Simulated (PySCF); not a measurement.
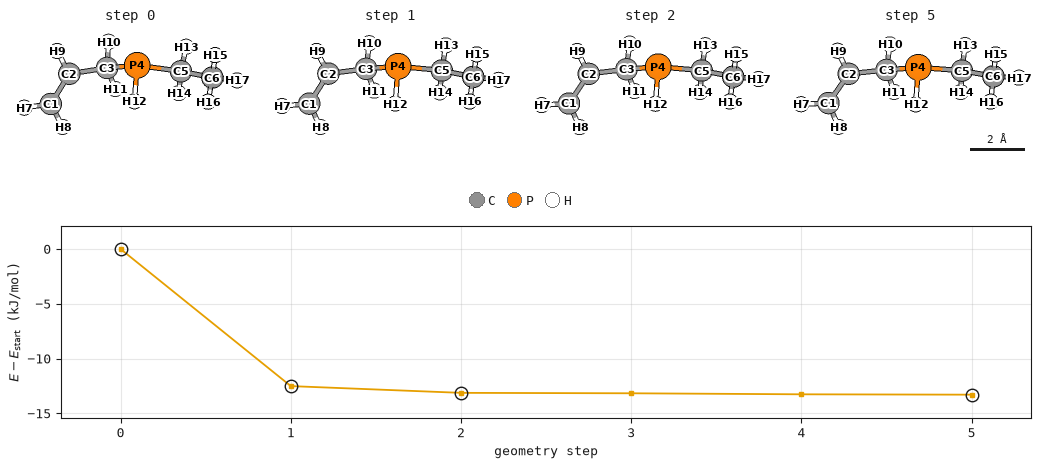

Frames of a relaxation of C5H11P, marked on the history of the run. Style: ball-and-stick. Shown at a tilt.

The start comes from GFN2-xTB. Its atoms were then displaced at random by about 0.01 Å.

Theory: PBE0-D3(BJ)/def2-SVP geometry optimisation, gas phase (PySCF). 

What happens along the run?

H7 moves most after the best rigid fit: 0.18 Å. Largest moves by element: H 0.18 Å, C 0.09 Å, P 0.09 Å. Some distances before and after: P4–H12 1.390 → 1.431 Å, P4–C5 1.902 → 1.863 Å, C5–H14 1.072 → 1.103 Å, C3–P4 1.847 → 1.873 Å. Bond angles that change, for instance: C3–P4–C5 96.7° → 99.7°, C5–P4–H12 94.4° → 97.2°, C2–C3–P4 108.8° → 111.0°. The energy falls by 13.3 kJ/mol in 5 geometry steps. Cost: 24 s on 1 thread of AMD EPYC 9R45 96-Core Processor, with other jobs on the host. From step 0 to 1: H7 moves most (0.11 Å), energy −12.5 kJ/mol. From step 1 to 2: H7 moves most (0.04 Å), energy −0.62 kJ/mol. From step 2 to 5: H17 moves most (0.06 Å), energy −0.17 kJ/mol.

| step | E − E(0), kJ/mol |
| --- | --- |
| 0 | 0.00 |
| 1 | -12.50 |
| 2 | -13.12 |
| 3 | -13.16 |
| 4 | -13.25 |
| 5 | -13.28 |
